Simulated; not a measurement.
Geometry relaxation of BH₃O₂

BH₃O₂, computed with RKS r2SCAN-D4/6-31G*.

The input holds or restrains some coordinates. It belongs to a series of runs on one base structure; here: pulled along the bonds that form and break, towards end A.

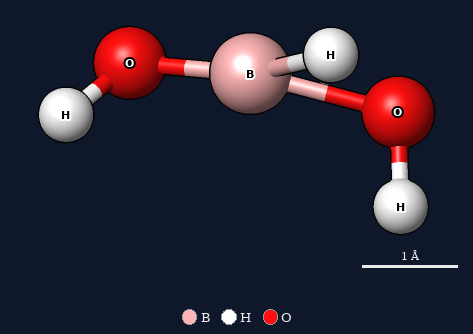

*The starting structure (ball-and-stick view, seen at a tilt).*

Bond lengths as drawn: B–H 1.39 Å, B–O 1.41 to 1.61 Å and H–O 1.01 Å.

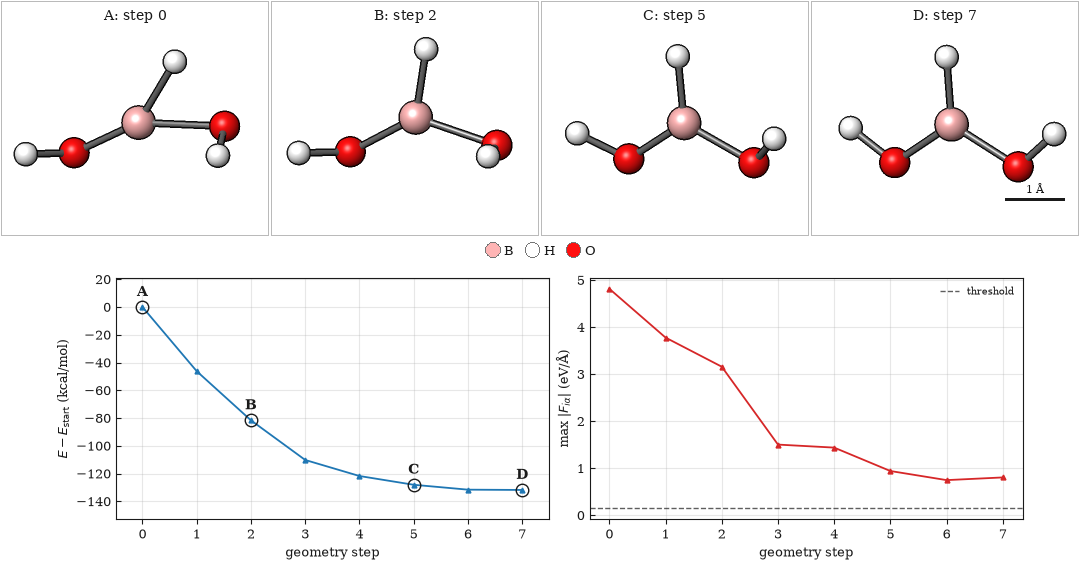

*Frames of the restrained relaxation (ball-and-stick view, seen at a tilt) above the curves, on which the letters mark them (the first geometry is step 0 here and step 1 in the log).*

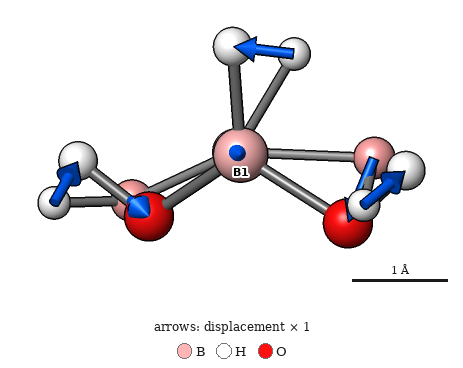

*Start (faint) and end (solid) with the displacements as blue arrows, at true length (ball-and-stick view, seen at a tilt). The two geometries are laid on each other by the best rigid fit.*

O3 moves most after the best rigid fit: 0.74 Å. Largest moves by element: O 0.74 Å, H 0.68 Å, B 0.36 Å. Distances before and after: B1–O3 1.610 → 1.380 Å, B1–H2 1.390 → 1.193 Å, B1–O5 1.410 → 1.361 Å, O3–H4 1.010 → 0.965 Å. Among the angles that change: H2–B1–O3 54.3° → 119.2°, O3–B1–O5 155.0° → 117.3°, H2–B1–O5 150.7° → 123.6°. The energy falls by 131.8 kcal/mol in 7 geometry steps. Largest force component: 4.8 eV/Å at the start, 0.81 eV/Å at the end. (Atoms are counted from 1 in the order of the input.)

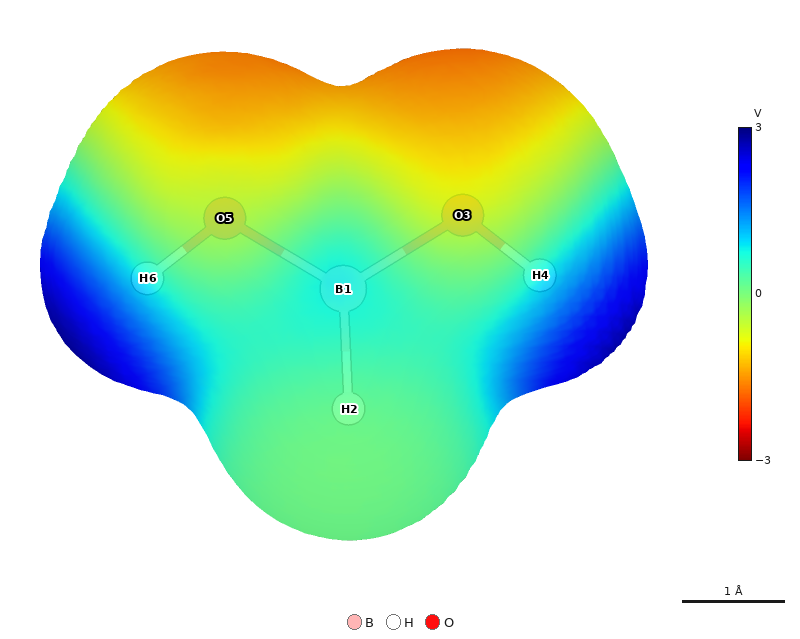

*The molecular electrostatic potential painted on the density surface at 0.002 e/bohr³, seen face on; the colour scale runs from red (negative) to blue (positive).*

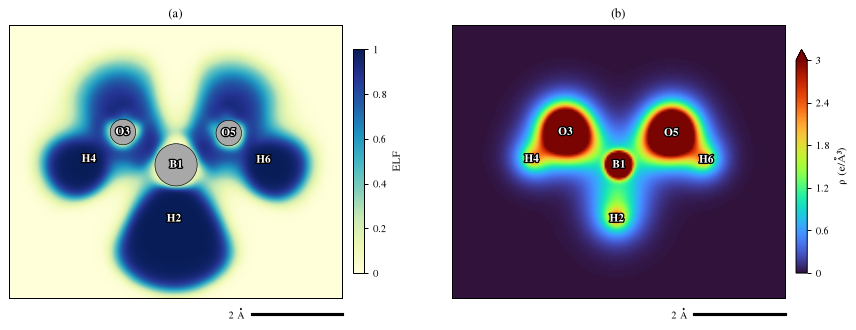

*(a) electron localisation function; (b) electron density on the molecular plane. Grey discs, where drawn, cover atomic cores.*

The section cuts through B, H and O sites. O–H (0.97 Å): ρ at the midpoint is about 3.6 e/Å³, with its minimum of 2.3 e/Å³ about 0.8 Å from O; the ELF climbs to about 1 towards the hydrogen, as it does in any bond to H (a covalent bond by its length). B–H (1.19 Å): ρ at the midpoint is about 1.2 e/Å³; the ELF climbs to about 1 towards the hydrogen; a covalent bond by its length.

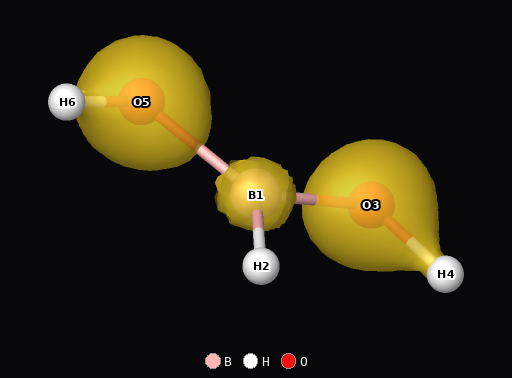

*Isosurface of the total electron density at 2 e/Å³ (yellow), seen at an oblique angle.*

At this value the surface falls into four separate pieces. It is pinched off along the B–O (1.36 Å) and B–H (1.19 Å) contacts. On the grid the lowest density along these lines, outside the cores, is 1.5 e/Å³ (B–O, 1.36 Å), 2.3 e/Å³ (O–H, 0.97 Å) and 1.2 e/Å³ (B–H, 1.19 Å).

The input and output of the run follow.

The input:
```yaml
crystal:
  periodic: [false, false, false]
  atoms:
    - { symbol: B, position_ang: [0.0, 0.0, 0.0] }
    - { symbol: H, position_ang: [0.7099, 0.0, 1.1951] }
    - { symbol: O, position_ang: [1.6038, 0.0, 0.1408] }
    - { symbol: H, position_ang: [1.9037, -0.9519, -0.0141] }
    - { symbol: O, position_ang: [-1.2211, 0.0, -0.705] }
    - { symbol: H, position_ang: [-1.7308, -0.8467, -0.4965] }
basis:
  gaussian: { orbitals: "6-31G*" }
hamiltonian:
  xc: r2scan
  dispersion: d4
relax:
  f_tol: 0.15
  max_steps: 25
  restrain:
    - { distance: [1, 2], at: 2.21, k: 30.0 }
    - { distance: [0, 1], at: 1.19, k: 30.0 }
    - { distance: [0, 2], at: 1.41, k: 30.0 }
output:
  orbitals: {}
```

Run as:
```bash
dft run input.yaml --threads 1 --pin off --max-ram 2048MiB --backend cpu --events-out ev --progress --plain --runs-dir out
```

Log:
```
The last accepted step is kept in [file] (removed where the run ends without a failure and the disk answers)
Engine: dft, x86_64-unknown-linux-gnu
Functional definition: r2SCAN
  parameter k0 = 0.174
  parameter k1 = 0.065
  parameter a1 = 4.9479
  exchange = r2scan_x(k0 = k0, k1 = k1, a1 = a1)
  correlation = r2scan_c
551 factors; their error is unknown
mean field evaluation 1: about -4806.4809 eV, gradient 6.2e1 eV
mean field evaluation 2: about -4764.8924 eV, gradient 1.4e2 eV
mean field evaluation 4: about -4812.9556 eV, gradient 1.2e1 eV
mean field evaluation 8: about -4813.2044 eV, gradient 1.7e-1 eV
mean field evaluation 16: about -4813.1688 eV, gradient 3.5e-5 eV
mean field -4813.16880371 eV, -176.8806910532 hartree, gradient 3.4e-5 eV, S^2 0.000000; 0 other end points of the search recorded, 0 dependent functions left out
the calculation of the forces begins
reference -4813.16880879 eV, -176.8806912402 hartree; 12, 12 occupied and 39, 39 virtual orbitals, 551 factors
relax step   1: F+E_penalty+E_count = -4813.18221758 eV  Δ(F+E_penalty+E_count) = +0.000e0 eV  max|allowed force component| = 4.816e0 eV/Å  E_restraint = 11.47771038 eV  max|allowed force component, restraints' pulls added| = 2.428e1 eV/Å  Δτ_max = 0.0000 Å  (26 SCF iters, accepted)
  distance H 1 - O 2 = 1.3822 Å
  distance B 0 - H 1 = 1.3900 Å
  distance B 0 - O 2 = 1.6100 Å
these checks for a lower state are left out or cut short: starts, cluster_reference, orbital_swaps, neighbouring_geometries, increment
551 factors; their error is unknown
mean field -4815.17332753 eV, -176.9543559452 hartree, gradient 9.7e-6 eV, S^2 0.000000; 0 other end points of the search recorded, 0 dependent functions left out
the calculation of the forces begins
reference -4815.17333250 eV, -176.9543561278 hartree; 12, 12 occupied and 39, 39 virtual orbitals, 551 factors
relax step   2: F+E_penalty+E_count = -4815.18633081 eV  Δ(F+E_penalty+E_count) = -2.004e0 eV  max|allowed force component| = 3.779e0 eV/Å  E_restraint = 4.34271034 eV  max|allowed force component, restraints' pulls added| = 1.457e1 eV/Å  Δτ_max = 0.1949 Å  (34 SCF iters, accepted)
  distance H 1 - O 2 = 1.7197 Å
  distance B 0 - H 1 = 1.3113 Å
  distance B 0 - O 2 = 1.5954 Å
these checks for a lower state are left out or cut short: starts, cluster_reference, orbital_swaps, neighbouring_geometries, increment
551 factors; their error is unknown
mean field evaluation 32: about -4816.7089 eV, gradient 2.5e-5 eV
mean field -4816.70894348 eV, -177.0107887904 hartree, gradient 2.5e-5 eV, S^2 0.000000; 0 other end points of the search recorded, 0 dependent functions left out
the calculation of the forces begins
reference -4816.70894840 eV, -177.0107889712 hartree; 12, 12 occupied and 39, 39 virtual orbitals, 551 factors
relax step   3: F+E_penalty+E_count = -4816.72176767 eV  Δ(F+E_penalty+E_count) = -1.535e0 eV  max|allowed force component| = 3.159e0 eV/Å  E_restraint = 0.82278020 eV  max|allowed force component, restraints' pulls added| = 6.012e0 eV/Å  Δτ_max = 0.1950 Å  (33 SCF iters, accepted)
  distance H 1 - O 2 = 2.0232 Å
  distance B 0 - H 1 = 1.2712 Å
  distance B 0 - O 2 = 1.5257 Å
these checks for a lower state are left out or cut short: starts, cluster_reference, orbital_swaps, neighbouring_geometries, increment
551 factors; their error is unknown
mean field -4817.94667664 eV, -177.0562746451 hartree, gradient 2.3e-5 eV, S^2 0.000000; 0 other end points of the search recorded, 0 dependent functions left out
the calculation of the forces begins
reference -4817.94668144 eV, -177.0562748214 hartree; 12, 12 occupied and 39, 39 virtual orbitals, 551 factors
relax step   4: F+E_penalty+E_count = -4817.95952701 eV  Δ(F+E_penalty+E_count) = -1.238e0 eV  max|allowed force component| = 1.503e0 eV/Å  E_restraint = 0.04508053 eV  max|allowed force component, restraints' pulls added| = 1.563e0 eV/Å  Δτ_max = 0.1948 Å  (32 SCF iters, accepted)
  distance H 1 - O 2 = 2.1889 Å
  distance B 0 - H 1 = 1.2381 Å
  distance B 0 - O 2 = 1.4257 Å
these checks for a lower state are left out or cut short: starts, cluster_reference, orbital_swaps, neighbouring_geometries, increment
551 factors; their error is unknown
mean field -4818.44785705 eV, -177.0746926852 hartree, gradient 1.8e-5 eV, S^2 0.000000; 0 other end points of the search recorded, 0 dependent functions left out
the calculation of the forces begins
reference -4818.44786184 eV, -177.0746928612 hartree; 12, 12 occupied and 39, 39 virtual orbitals, 551 factors
relax step   5: F+E_penalty+E_count = -4818.46071931 eV  Δ(F+E_penalty+E_count) = -5.012e-1 eV  max|allowed force component| = 1.439e0 eV/Å  E_restraint = 0.01725968 eV  max|allowed force component, restraints' pulls added| = 1.439e0 eV/Å  Δτ_max = 0.1988 Å  (32 SCF iters, accepted)
  distance H 1 - O 2 = 2.2245 Å
  distance B 0 - H 1 = 1.2126 Å
  distance B 0 - O 2 = 1.3893 Å
these checks for a lower state are left out or cut short: starts, cluster_reference, orbital_swaps, neighbouring_geometries, increment
551 factors; their error is unknown
mean field -4818.72168148 eV, -177.0847555475 hartree, gradient 1.6e-5 eV, S^2 0.000000; 0 other end points of the search recorded, 0 dependent functions left out
the calculation of the forces begins
reference -4818.72168622 eV, -177.0847557216 hartree; 12, 12 occupied and 39, 39 virtual orbitals, 551 factors
relax step   6: F+E_penalty+E_count = -4818.73452752 eV  Δ(F+E_penalty+E_count) = -2.738e-1 eV  max|allowed force component| = 9.415e-1 eV/Å  E_restraint = 0.01729263 eV  max|allowed force component, restraints' pulls added| = 9.415e-1 eV/Å  Δτ_max = 0.2000 Å  (33 SCF iters, accepted)
  distance H 1 - O 2 = 2.2237 Å
  distance B 0 - H 1 = 1.2038 Å
  distance B 0 - O 2 = 1.3822 Å
these checks for a lower state are left out or cut short: starts, cluster_reference, orbital_swaps, neighbouring_geometries, increment
551 factors; their error is unknown
mean field evaluation 64: about -4818.8744 eV, gradient 1.6e-5 eV
mean field -4818.87438188 eV, -177.0903671839 hartree, gradient 1.6e-5 eV, S^2 0.000000; 0 other end points of the search recorded, 0 dependent functions left out
the calculation of the forces begins
reference -4818.87438669 eV, -177.0903673605 hartree; 12, 12 occupied and 39, 39 virtual orbitals, 551 factors
relax step   7: F+E_penalty+E_count = -4818.88719829 eV  Δ(F+E_penalty+E_count) = -1.527e-1 eV  max|allowed force component| = 7.481e-1 eV/Å  E_restraint = 0.01363421 eV  max|allowed force component, restraints' pulls added| = 1.794e-1 eV/Å  Δτ_max = 0.2000 Å  (33 SCF iters, accepted)
  distance H 1 - O 2 = 2.2218 Å
  distance B 0 - H 1 = 1.1943 Å
  distance B 0 - O 2 = 1.3826 Å
these checks for a lower state are left out or cut short: starts, cluster_reference, orbital_swaps, neighbouring_geometries, increment
551 factors; their error is unknown
mean field -4818.88364181 eV, -177.0907074797 hartree, gradient 1.7e-5 eV, S^2 0.000000; 0 other end points of the search recorded, 0 dependent functions left out
the calculation of the forces begins
reference -4818.88364662 eV, -177.0907076567 hartree; 12, 12 occupied and 39, 39 virtual orbitals, 551 factors
relax step   8: F+E_penalty+E_count = -4818.89645666 eV  Δ(F+E_penalty+E_count) = -9.258e-3 eV  max|allowed force component| = 8.053e-1 eV/Å  E_restraint = 0.01530176 eV  max|allowed force component, restraints' pulls added| = 2.648e-2 eV/Å  Δτ_max = 0.0479 Å  (27 SCF iters, accepted)
  distance H 1 - O 2 = 2.2212 Å
  distance B 0 - H 1 = 1.1931 Å
  distance B 0 - O 2 = 1.3802 Å
551 factors; their error is unknown
mean field -4818.88364181 eV, -177.0907074797 hartree, gradient 1.6e-5 eV, S^2 0.000000; 1 other end points of the search recorded, 0 dependent functions left out
the calculation of the forces begins
reference -4818.88364662 eV, -177.0907076567 hartree; 12, 12 occupied and 39, 39 virtual orbitals, 551 factors
Total energy: -4818.89646147 eV, -177.0911785939 hartree
Atom 0 at     0.190890    -0.299718     0.096686 Å, force     0.805283    -0.010769    -0.459121 eV/Å
Atom 1 at     0.105406    -0.321776     1.286559 Å, force    -0.214436    -0.004282     0.337596 eV/Å
Atom 2 at     1.440885    -0.319221    -0.488309 Å, force    -0.626889     0.008005     0.106274 eV/Å
Atom 3 at     2.124525    -0.356072     0.192191 Å, force     0.002325     0.005935    -0.001275 eV/Å
Atom 4 at    -0.885738    -0.255352    -0.734459 Å, force     0.026481    -0.001639     0.020989 eV/Å
Atom 5 at    -1.710469    -0.246461    -0.232370 Å, force     0.007235     0.002749    -0.004463 eV/Å
Dipole moment:    -0.083880    -0.010389     0.486848 e Å
```

Trajectory as extended XYZ (Å, eV, eV/Å), 8 frames, from step=1 to step=8:
```
6
Properties=species:S:1:pos:R:3:forces:R:3 step=1 energy=-4813.18222
B     0.0000    0.0000    0.0000    0.2885   0.0857   4.7665
H     0.7099    0.0000    1.1951   -4.4248   0.1666   0.8081
O     1.6038    0.0000    0.1408    1.1776  -1.3556  -4.8160
H     1.9037   -0.9519   -0.0141    0.0116   1.1022  -0.2661
O    -1.2211    0.0000   -0.7050    2.0933  -1.5189  -0.4270
H    -1.7308   -0.8467   -0.4965    0.8538   1.5201  -0.0654
6
Properties=species:S:1:pos:R:3:forces:R:3 step=2 energy=-4815.18633
B     0.0510   -0.0007    0.0746    2.4125  -0.5145   2.5899
H     0.5404    0.0060    1.2911   -3.7786   0.0947  -0.0942
O     1.6430   -0.0011   -0.0285   -1.7861  -0.7662  -3.2199
H     1.9134   -0.9582   -0.0267   -0.2605   0.9373  -0.2510
O    -1.1653   -0.0155   -0.6967    2.5804  -1.1516   0.9328
H    -1.7170   -0.8292   -0.4934    0.8323   1.4002   0.0424
6
Properties=species:S:1:pos:R:3:forces:R:3 step=3 energy=-4816.72177
B     0.1469   -0.0253    0.1210    1.5944  -0.2937   0.9055
H     0.3636    0.0072    1.3732   -2.0653  -0.1944  -0.7367
O     1.6388   -0.0048   -0.1975   -3.1593  -0.7738  -1.4937
H     1.9033   -0.9445   -0.0286   -0.0782   0.9086  -0.0467
O    -1.0918   -0.0289   -0.6609    2.8331  -0.8259   1.1298
H    -1.6953   -0.8023   -0.4868    0.8753   1.1792   0.2419
6
Properties=species:S:1:pos:R:3:forces:R:3 step=4 energy=-4817.95953
B     0.1998   -0.0558    0.1556    0.6801  -0.0545   0.1730
H     0.2157   -0.0352    1.3934   -0.7022  -0.3395  -0.5239
O     1.5298   -0.0298   -0.3571   -1.5035  -1.2723   0.0333
H     1.8879   -0.8905    0.0002    0.0166   1.3471  -0.2294
O    -0.9444   -0.0590   -0.6422    1.1857  -0.4166   0.1655
H    -1.6233   -0.7283   -0.4296    0.3232   0.7360   0.3815
6
Properties=species:S:1:pos:R:3:forces:R:3 step=5 energy=-4818.46072
B     0.2124   -0.1127    0.1271    0.7623  -0.1737   0.1830
H     0.1422   -0.1462    1.3373   -0.2670  -0.2445  -0.0666
O     1.4813   -0.0876   -0.4380   -0.7729  -0.3803   0.0696
H     1.9552   -0.7471    0.0925    0.5149   0.4860   0.0794
O    -0.8616   -0.1261   -0.6937   -1.4393  -0.8392   0.0358
H    -1.6640   -0.5789   -0.3048    1.2020   1.1517  -0.3012
6
Properties=species:S:1:pos:R:3:forces:R:3 step=6 energy=-4818.73453
B     0.2044   -0.2186    0.0968    0.8455   0.3756  -0.0116
H     0.1288   -0.2206    1.2983   -0.1927  -0.3482   0.1236
O     1.4578   -0.1719   -0.4839   -0.5730  -0.5318   0.3443
H     2.0364   -0.5844    0.1759    0.3307   0.4393  -0.1315
O    -0.8719   -0.1625   -0.7137   -0.9415  -0.4394  -0.1117
H    -1.6901   -0.4406   -0.2530    0.5309   0.5044  -0.2130
6
Properties=species:S:1:pos:R:3:forces:R:3 step=7 energy=-4818.88720
B     0.1936   -0.2813    0.0933    0.7481   0.0290  -0.5038
H     0.1104   -0.3026    1.2845   -0.2149  -0.0658   0.3112
O     1.4469   -0.2898   -0.4905   -0.6432  -0.0882   0.2434
H     2.1177   -0.4031    0.1983   -0.0484   0.1076  -0.1113
O    -0.8888   -0.2346   -0.7345    0.0194  -0.0642   0.1260
H    -1.7143   -0.2872   -0.2307    0.1390   0.0816  -0.0654
6
Properties=species:S:1:pos:R:3:forces:R:3 step=8 energy=-4818.89646
B     0.1909   -0.2997    0.0967    0.8053  -0.0108  -0.4591
H     0.1054   -0.3218    1.2866   -0.2144  -0.0043   0.3376
O     1.4409   -0.3192   -0.4883   -0.6269   0.0080   0.1063
H     2.1245   -0.3561    0.1922    0.0023   0.0059  -0.0013
O    -0.8857   -0.2554   -0.7345    0.0265  -0.0016   0.0210
H    -1.7105   -0.2465   -0.2324    0.0072   0.0027  -0.0045
```

Key numbers:

| quantity | value |
| --- | --- |
| outcome | converged under the restraints of the input |
| total energy | −4818.8965 eV |
| mean-field energy | −4818.8836 eV |
| largest force (length of the vector) at the end, held atoms and coordinates included | 0.927 eV/Å |
| hardware | 1 thread of Intel Xeon @ 2.50GHz (Skylake/Cascade Lake), 32 GiB of memory available, shared host |
| wall time | 19 s |
| peak memory | 0.14 GiB |
